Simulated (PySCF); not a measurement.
```yaml
atoms:
  - { symbol: C, position_ang: [-1.6159, 0.7621, 1.4332] }
  - { symbol: N, position_ang: [-1.2533, 0.0005, 0.2692] }
  - { symbol: C, position_ang: [-2.2857, -0.5414, -0.5719] }
  - { symbol: C, position_ang: [0.0565, -0.0131, -0.1593] }
  - { symbol: C, position_ang: [1.0794, 0.6144, 0.5861] }
  - { symbol: C, position_ang: [2.4008, 0.5809, 0.1541] }
  - { symbol: C, position_ang: [2.7584, -0.0633, -1.0289] }
  - { symbol: C, position_ang: [1.7552, -0.6742, -1.7790] }
  - { symbol: C, position_ang: [0.4284, -0.6514, -1.3633] }
  - { symbol: H, position_ang: [-2.6831, 0.6193, 1.6432] }
  - { symbol: H, position_ang: [-1.4361, 1.8482, 1.3102] }
  - { symbol: H, position_ang: [-1.0582, 0.4329, 2.3268] }
  - { symbol: H, position_ang: [-2.3861, -0.0002, -1.5332] }
  - { symbol: H, position_ang: [-2.1051, -1.6043, -0.8072] }
  - { symbol: H, position_ang: [-3.2487, -0.4813, -0.0500] }
  - { symbol: H, position_ang: [0.8436, 1.1344, 1.5140] }
  - { symbol: H, position_ang: [3.1653, 1.0752, 0.7594] }
  - { symbol: H, position_ang: [3.7977, -0.0842, -1.3623] }
  - { symbol: H, position_ang: [2.0052, -1.1808, -2.7150] }
  - { symbol: H, position_ang: [-0.3246, -1.1369, -1.9834] }
```

Geometry: PBE0-D3(BJ)/def2-SVP.

These are results of wB97X-D/pcSseg-1, SCF density, in a chloroform solvent model, non-relativistic (PySCF 2.14.0), not measurements.

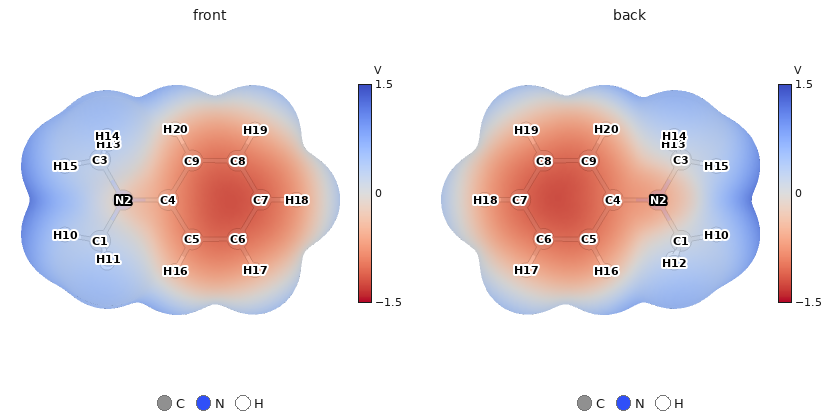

C8H11N (N,N-dimethylaniline). The molecular electrostatic potential painted on the density surface at 0.001 e/bohr³, seen from the front and from behind; the colour scale runs from red (negative) to blue (positive).

> Where is the surface potential most negative and most positive?

The most negative region (about −1.2 V) lies over the π face of the C atoms, the most positive (about +1.1 V) over H10 and H15.

Cost: a run of the wB97X-D/pcSseg-1 NMR shielding calculation behind this (20 atoms in its input) took 63 s of wall time on one thread of Arm Neoverse V1, with a peak memory of 1.1 GiB. The host was shared, so the time is rough.
